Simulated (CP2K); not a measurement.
# C2H7AlO (AlMe2(OH)): IPEA1-xTB

Aim: the energy change on altering one bond length of C2H7AlO (AlMe2(OH)) at IPEA1-xTB, from 2 runs. 

The results are computed with CP2K 2026.2.

2 further runs of the same task are left out: 2 set aside as unsound or not needed.

## (1) The molecule

C2H7AlO: 11 atoms, total charge 0, spin state singlet. SMILES: `[CH3][Al]([CH3])[OH]`. Geometry: a GFN2-xTB relaxation, a rough one for these elements and not checked as a minimum.

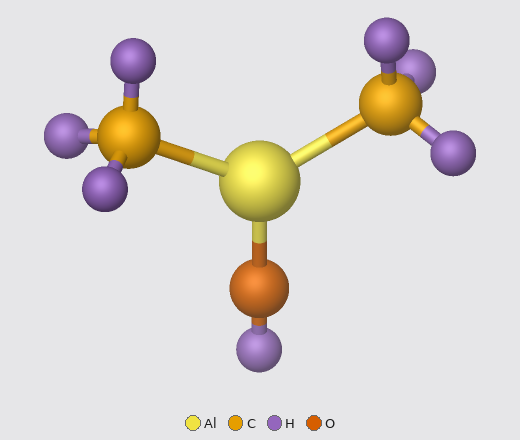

The structure, seen from a chosen angle (aluminium yellow, carbon amber, hydrogen purple, oxygen orange).

## (2) Energy and gradient at IPEA1-xTB

Contents of molecule.xyz:

```xyz
11

Al    -0.186670    -0.324060     0.121880
C      1.785390    -0.442660    -0.183380
H      2.246580     0.528400    -0.368860
H      2.021220    -1.078020    -1.041490
H      2.294560    -0.888580     0.674940
C     -1.266100     1.337490    -0.144210
H     -1.668600     1.712210     0.801210
H     -2.128830     1.148380    -0.789470
H     -0.694280     2.151300    -0.594320
O     -0.975270    -1.681790     0.620720
H     -1.427990    -2.462660     0.902990
```

Contents of gas.inp:

```
&GLOBAL
  PROJECT gas
  RUN_TYPE ENERGY_FORCE
  PRINT_LEVEL MEDIUM
&END GLOBAL

&FORCE_EVAL
  METHOD QS
  &DFT
    CHARGE 0
    MULTIPLICITY 1
    &QS
      METHOD XTB
      EPS_DEFAULT 1.0E-10
      &XTB
        GFN_TYPE TBLITE
        &TBLITE
          METHOD IPEA1
        &END TBLITE
        CHECK_ATOMIC_CHARGES F
      &END XTB
    &END QS
    &POISSON
      PERIODIC NONE
      POISSON_SOLVER ANALYTIC
    &END POISSON
    &SCF
      SCF_GUESS ATOMIC
      EPS_SCF 1.0E-06
      MAX_SCF 150
      ADDED_MOS 8
      &DIAGONALIZATION
        ALGORITHM STANDARD
      &END DIAGONALIZATION
      &MIXING
        METHOD DIRECT_P_MIXING
        ALPHA 0.4
      &END MIXING
      &SMEAR ON
        METHOD FERMI_DIRAC
        ELECTRONIC_TEMPERATURE [K] 300
      &END SMEAR
    &END SCF
    &PRINT
      &MOMENTS
        PERIODIC F
        REFERENCE COM
        MAX_MOMENT 1
      &END MOMENTS
      &MO ON
        ENERGIES T
        OCCUPATION_NUMBERS T
        NDIGITS 6
        &EACH
          QS_SCF 0
        &END EACH
        ADD_LAST NUMERIC
      &END MO
      &HIRSHFELD OFF
      &END HIRSHFELD
    &END PRINT
  &END DFT
  &SUBSYS
    &CELL
      ABC [angstrom] 20.4 20.6 17.9
      PERIODIC NONE
    &END CELL
    &TOPOLOGY
      COORD_FILE_NAME molecule.xyz
      COORD_FILE_FORMAT XYZ
      &CENTER_COORDINATES
      &END CENTER_COORDINATES
    &END TOPOLOGY
  &END SUBSYS
  &PRINT
    &FORCES ON
    &END FORCES
  &END PRINT
&END FORCE_EVAL
```

Command:

```console
$ OMP_NUM_THREADS=1 cp2k.psmp gas.inp > gas.out
```

Output, shortened:

```text
CP2K| version string:                                       CP2K version 2026.2
[...]
 GLOBAL| Method name                                                        CP2K
[...]
 GLOBAL| Run type                                                   ENERGY_FORCE
[...]
                             - Atoms:                                         11
[...]
                             - Spherical basis functions:                     38
[...]
 Number of electrons:                                                         24
[...]
  *** SCF run converged in    18 steps ***
[...]
  Fermi energy:                                                -0.26588510776877
[...]
 TB_DIPOLE| Moment [Debye]          0.14102735       0.23814325      -0.09367039
 TB_DIPOLE| Derivative [a.u.]       0.00000000       0.00000000       0.00000000
[...]
 ENERGY| Total FORCE_EVAL ( QS ) energy [hartree]            -14.832706679589704
 FORCES| Atomic forces [hartree/bohr]
 FORCES|   Atom     x               y               z               |f|
 FORCES|      1  5.73116463E-03  1.00238048E-02 -3.67349649E-03   1.21168266E-02
 FORCES|      2 -1.57069949E-02 -3.65152621E-03  3.58613523E-03   1.65197971E-02
 FORCES|      3  4.40552948E-03  6.73774929E-03 -1.28197780E-03   8.15165152E-03
 FORCES|      4  3.53952004E-03 -3.84174915E-03 -5.92631357E-03   7.89990071E-03
 FORCES|      5  6.22940059E-03 -2.39345279E-03  4.98734140E-03   8.33112371E-03
 FORCES|      6  4.56968757E-03 -1.50548858E-02  3.07240191E-03   1.60303239E-02
 FORCES|      7 -3.28893398E-03  4.29155525E-03  5.39303194E-03   7.63670916E-03
 FORCES|      8 -6.25032857E-03  1.65702773E-03 -4.44245062E-03   7.84523522E-03
 FORCES|      9  2.95677174E-03  6.08984352E-03 -3.09357342E-03   7.44304304E-03
 FORCES|     10  4.15760111E-03  7.11710766E-03 -2.67984499E-03   8.66720472E-03
 FORCES|     11 -6.34341773E-03 -1.09754743E-02  4.05874642E-03   1.33106501E-02
 FORCES| Sum     6.50521303E-17  2.25514052E-16  5.29090660E-17
 FORCES| Total atomic force                                       2.40598704E-16
[...]
```

Wall time 0.93 s (1 thread of Intel Xeon 6975P-C (Granite Rapids), shared host); peak memory 0.19 GiB.

## (3) The distorted shape, same level

Contents of molecule.xyz:

```xyz
11

Al     0.191134    -0.905608     0.215012
C      2.163194    -1.024208    -0.090248
H      2.624384    -0.053148    -0.275728
H      2.399024    -1.659568    -0.948358
H      2.672364    -1.470128     0.768072
C     -1.266100     1.337490    -0.144210
H     -1.668600     1.712210     0.801210
H     -2.128830     1.148380    -0.789470
H     -0.694280     2.151300    -0.594320
O     -0.597466    -2.263338     0.713852
H     -1.050186    -3.044208     0.996122
```

Changes to gas.inp since step 2:

```diff
@@ -5,8 +5,5 @@
 &END GLOBAL
-
 &FORCE_EVAL
-  METHOD QS
+  METHOD Quickstep
   &DFT
-    CHARGE 0
-    MULTIPLICITY 1
     &QS
@@ -64,3 +61,3 @@
     &CELL
-      ABC [angstrom] 20.4 20.6 17.9
+      ABC 20.8 21.2 17.9
       PERIODIC NONE
```

Command:

```console
$ OMP_NUM_THREADS=1 cp2k.psmp -i gas.inp -o gas.out
```

Output, shortened:

```text
CP2K| version string:                                       CP2K version 2026.2
[...]
 GLOBAL| Method name                                                        CP2K
[...]
 GLOBAL| Run type                                                   ENERGY_FORCE
[...]
                             - Atoms:                                         11
[...]
                             - Spherical basis functions:                     38
[...]
 Number of electrons:                                                         24
[...]
  *** SCF run converged in    20 steps ***
[...]
  Fermi energy:                                                -0.30556421946172
[...]
 TB_DIPOLE| Moment [Debye]          1.23538012      -0.59363540      -0.05890414
 TB_DIPOLE| Derivative [a.u.]       0.00000000       0.00000000       0.00000000
[...]
 ENERGY| Total FORCE_EVAL ( QS ) energy [hartree]            -14.778160422057338
 FORCES| Atomic forces [hartree/bohr]
 FORCES|   Atom     x               y               z               |f|
 FORCES|      1 -2.34585009E-02  3.90810810E-02 -6.66020686E-03   4.60650682E-02
 FORCES|      2 -6.11607607E-03  5.16002440E-04  5.40013332E-04   6.16151437E-03
 FORCES|      3  1.68138618E-03  6.14145854E-03 -8.01697191E-04   6.41773253E-03
 FORCES|      4 -1.91783233E-03 -3.28741284E-03 -5.43885740E-03   6.63824780E-03
 FORCES|      5  2.93120959E-04 -1.87599702E-03  6.50944567E-03   6.78072029E-03
 FORCES|      6  1.73002021E-02 -3.29395226E-02  6.37158663E-03   3.77479306E-02
 FORCES|      7  2.70586543E-03 -3.58535901E-03  5.46574119E-03   7.07466138E-03
 FORCES|      8  4.57910165E-04 -6.01586425E-03 -2.90719976E-03   6.69717215E-03
 FORCES|      9  6.73520916E-03 -1.67906570E-03 -1.64603623E-03   7.13384464E-03
 FORCES|     10  1.25077433E-02  1.33207016E-02 -5.76907865E-03   1.91616023E-02
 FORCES|     11 -1.01890281E-02 -9.67602214E-03  4.33628928E-03   1.47052747E-02
 FORCES| Sum     3.03576608E-16 -2.32452946E-16  3.03576608E-17
 FORCES| Total atomic force                                       3.83555363E-16
[...]
```

Run time: 0.91 s. Hardware: 1 thread of Intel Xeon 6975P-C (Granite Rapids), shared host; peak memory 0.19 GiB.

## (4) Results

At IPEA1-xTB:

| quantity | value |
| --- | --- |
| first shape: total energy | -14.83271 Eh |
| first shape: dipole moment (from atomic charges alone) | 0.29 D |
| first shape: HOMO energy | -10.61 eV |
| first shape: LUMO energy | -6.34 eV |
| first shape: HOMO–LUMO gap | 4.27 eV |
| first shape: largest force on an atom | 0.849 eV/Å |
| distorted shape: total energy | -14.77816 Eh |
| distorted shape: dipole moment (from atomic charges alone) | 1.37 D |
| distorted shape: HOMO energy | -10.40 eV |
| distorted shape: LUMO energy | -7.42 eV |
| distorted shape: HOMO–LUMO gap | 2.98 eV |
| distorted shape: largest force on an atom | 2.369 eV/Å |
| energy change with the Al1–C6 bond stretched from 1.999 to 2.699 Å | 1.484 eV |

In words: With the Al1–C6 bond stretched from 1.999 to 2.699 Å the energy rises by 1.48 eV (34 kcal/mol). The first shape isn't relaxed at this level, so the change isn't measured from a minimum. The largest force (first shape) is 0.85 eV/Å: the shape isn't a stationary point for this species at this level. The dipole (first shape) comes from point charges on the atoms alone, without atomic dipoles, so it is partial. The dipole (distorted shape) comes from point charges on the atoms alone, without atomic dipoles, so it is partial.
